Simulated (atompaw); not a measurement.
**Run report: Ga, pseudopotential generation**

- system: gallium (Ga, Z = 31), core [Ar], reference valence 3d10 4s2 4p0.5 (an ion of charge +0.5), valence charge 13.
- method: PAW (atompaw) potential, LDA (PW92), scalar-relativistic, made with atompaw 4.2.0.5

### Input file
```
Ga 31
LDA-PW scalarrelativistic loggrid 1500 logderivrange -4 5 226
4 4 3 0 0 0
4 1 0.5
0 0 0
c
c
c
v
c
c
v
v
2
2.85 2.10 2.05 2.10
y
-0.81
n
y
0.15
n
y
1.2
n
custom rrkj vanderbiltortho gaussian
bessel
2.85
2.85
2.85
2.85
1.50
1.50
```

The lines that ask for output files, and the closing END, are left off the end of the input.

Run as:
```bash
atompaw < Ga.input > Ga.log
```

### The program's output
```
 Completed calculations for Ga (AE)

 Exchange-correlation type: LDA, Perdew-Wang correlation

 Radial integration grid is logarithmic
 r0 =   2.7104631E-04 h =   8.4024356E-03   n =      1500 rmax =   8.0000000E+01

 Scalar relativistic calculation

 AEatom converged in  30 iterations
   nz     =  31.00
   delta  =       4.828653822706E-17

 All Electron Orbital energies:
  n  l      occupancy      energy
  1  0      2.0000000E+00 -7.5075781E+02
  2  0      2.0000000E+00 -9.2897346E+01
  3  0      2.0000000E+00 -1.1121512E+01
  4  0      2.0000000E+00 -9.3323096E-01
  2  1      6.0000000E+00 -8.1001758E+01
  3  1      6.0000000E+00 -7.5366398E+00
  4  1      5.0000000E-01 -4.2756857E-01
  3  2      1.0000000E+01 -1.7111953E+00

 Total energy
   Total                    :    -3882.08828880219426

 ---
 Completed calculations for Ga (SC)

 Exchange-correlation type: LDA, Perdew-Wang correlation

 Radial integration grid is logarithmic
 r0 =   2.7104631E-04 h =   8.4024356E-03   n =      1500 rmax =   8.0000000E+01

 Scalar relativistic calculation

 SCatom converged in   1 iterations
   nz     =  31.00
   delta  =       3.504748823644E-17

 Valence Electron Orbital energies:
  n  l      occupancy      energy
   4  0      2.0000000E+00 -9.3323096E-01
   4  1      5.0000000E-01 -4.2756857E-01
   3  2      1.0000000E+01 -1.7111953E+00

 Total energy
   Total                    :    -3882.08828880113742
   Valence                  :     -271.95528388507648

 PAW parameters:
       lmax =            2
         rc =    2.8707437170264432
        irc =         1104
   rc_shape =    2.1035924779052819
    rc_vloc =    2.0512225700326021
    rc_core =    2.1035924779052819
   Vloc: truncated form - Vps(r)=A.sin(qr)/r for r<rc
   Projector type: RRKJ pseudization + Vanderbilt ortho.
   Gaussian compensation charge shape with gausstol =   1.0000E-04

 Number of basis functions     6
 No.   n  nodes  l      Energy         Cp coeff         Occ
  1    4    3    0   -0.9332310E+00  0.1572225E+04  0.2000000E+01
  2  999    4    0   -0.8100000E+00  0.2614270E+03  0.0000000E+00
  3    4    2    1   -0.4275686E+00  0.2727152E+03  0.5000000E+00
  4  999    3    1    0.1500000E+00  0.1478571E+02  0.0000000E+00
  5    3    0    2   -0.1711195E+01 -0.1796188E+00  0.1000000E+02
  6  999    1    2    0.1200000E+01 -0.1180762E+02  0.0000000E+00

 Eigenvalues of overlap operator (in the basis of projectors):
    1        8.43550902E-02
    2        1.34107626E-01
    3        3.41802756E+00
    4        5.81776595E+01
    5        6.14748768E+01
    6        4.42651109E+02

 Orbital leakage outside PAW augmentation regions
   orb  is_core?  %out_of_sphere
   1 0    T          -0.00
   2 0    T           0.00
   3 0    T           0.00
   4 0    F          21.65
   2 1    T           0.00
   3 1    T           0.00
   4 1    F          49.00
   3 2    F           0.27

 Summary of PAW energies
   Total valence energy     :   -271.95528532462953
   Smooth energy            :     55.77276292089646
   One center               :   -327.72804824552600
   Smooth kinetic           :     32.96431132923988
   Vloc energy              :     13.06109600622375
   Smooth exch-corr         :     -6.24904122674559
   One-center xc            :   -138.78513940931035
```

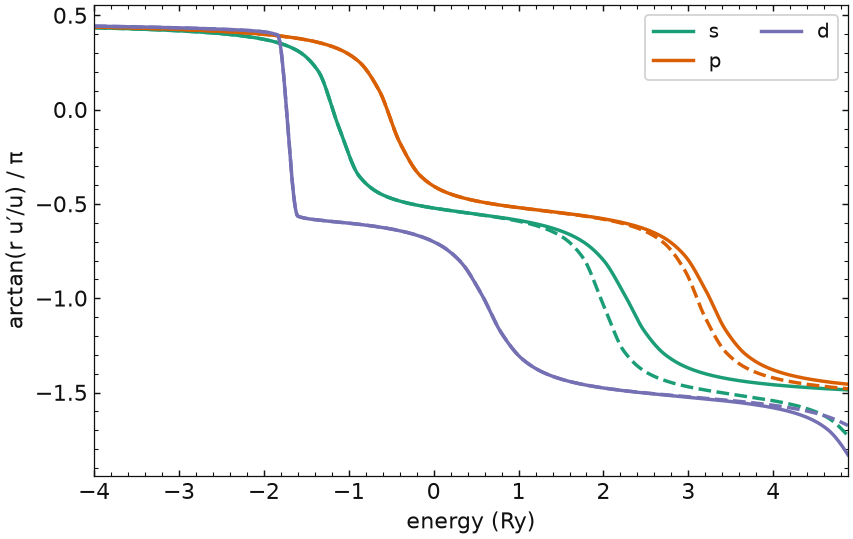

*Unwrapped phase arctan(r u′/u) in units of π against energy, all-electron (solid) and pseudo (dashed); the pseudo phase is matched to the all-electron one at the reference energy. Here u = r R(r). A near-vertical step is a level narrower than the spacing of the points behind the curves.*

- Ghost states: the plot shows none: the two phases stay within 0.98 rad of each other in all channels drawn. The separate test gives: no ghost state below the valence levels in the s, p, d, f channels.
- Range over which the phases agree within 0.05 rad: s: up to about 1.3 Ry; p: up to about 2.6 Ry; d: up to about 4.1 Ry.
- First channel to depart above its reference energy: the s channel: its phase error passes 0.05 rad 2.3 Ry above its reference energy, against 3.0 Ry for p.

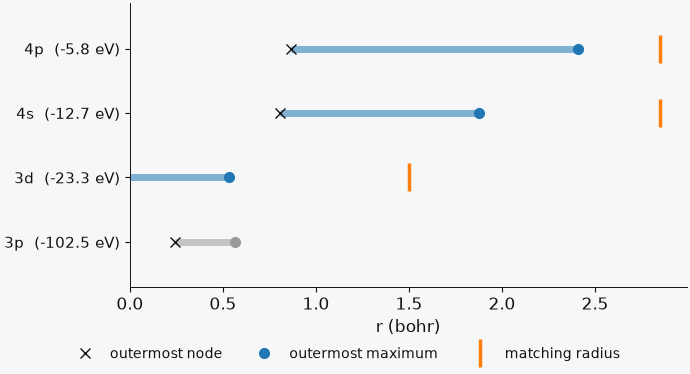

*Outer shells of the all-electron reference atom: each bar runs from the outermost node (or the nucleus) to the outermost maximum of u(r); the tick is the radius chosen for the pseudo-wave. Shells without a tick have no pseudo-wave of their own. Levels, nodes and maxima are from ld1.x, scalar-relativistic.*

- Radii against the shells: 3d: 1.50 bohr, outside the maximum; 4s: 2.85 bohr, outside the maximum; 4p: 2.85 bohr, outside the maximum.

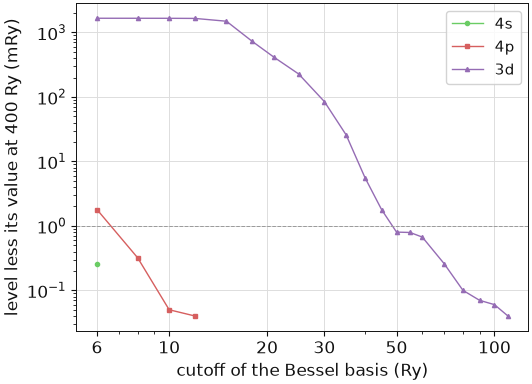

*The pseudo-atom Hamiltonian at the reference potential is diagonalised in spherical Bessel functions (20 bohr box) up to the cutoff. Curves: distance of each valence level from its value at 400 Ry.*

- Cutoffs for 10 and 1 mRy in the occupation-weighted sum of levels: 50 Ry and 80 Ry, on the ladder of cutoffs that was run.
- Cutoffs from which each level stays within 1 mRy: 4s: 6 Ry or less; 4p: 8 Ry; 3d: 50 Ry.
- Hardest occupied shell: 3d: its level needs 50 Ry to come within 1 mRy, against 8 Ry for 4p.

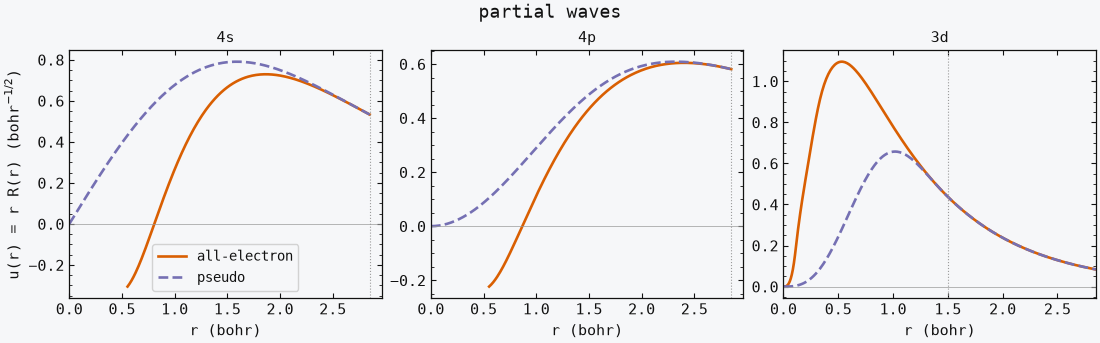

*Pseudo-waves (dashed) against the all-electron radial functions (solid). Dotted lines mark the matching radii. The innermost oscillations of some all-electron curves aren't drawn.*

Pseudo-waves: 4s has no node; 4p has no node; 3d has no node.

### Results in brief

- outcome: generated
- cutoffs needed: 50 Ry and 80 Ry (the cutoffs, on a coarse ladder, from which the occupation-weighted sum of valence levels, in a spherical-Bessel basis at the reference potential, stays within 10 and 1 mRy of its value at 400 Ry); ghost states and empty shells don't enter this sum
- ghost test: no ghost state below the valence levels in the s, p, d, f channels (spherical-Bessel basis up to 400 Ry, 20 bohr box)
- lowest eigenvalue of the overlap operator S in a Bessel basis (separate test): 0.48 (s channel)
- overlap eigenvalues printed by atompaw (projector basis): 0.0844, 0.134, 3.42, 58.2, 61.5, 443
- share of each valence orbital outside the PAW sphere: 4s 22 %, 4p 49 %, 3d 0 %
- range over which the phases arctan(r u′/u) at the test radius agree within 0.05 rad (a looser test near the poles than one of phase shifts): s: up to about 1.3 Ry; p: up to about 2.6 Ry; d: up to about 4.1 Ry
- valence energy, all-electron and PAW: −271.9553 and −271.9553 Ry
- hardware: 1 CPU thread, shared host
- wall time: 2.1 s
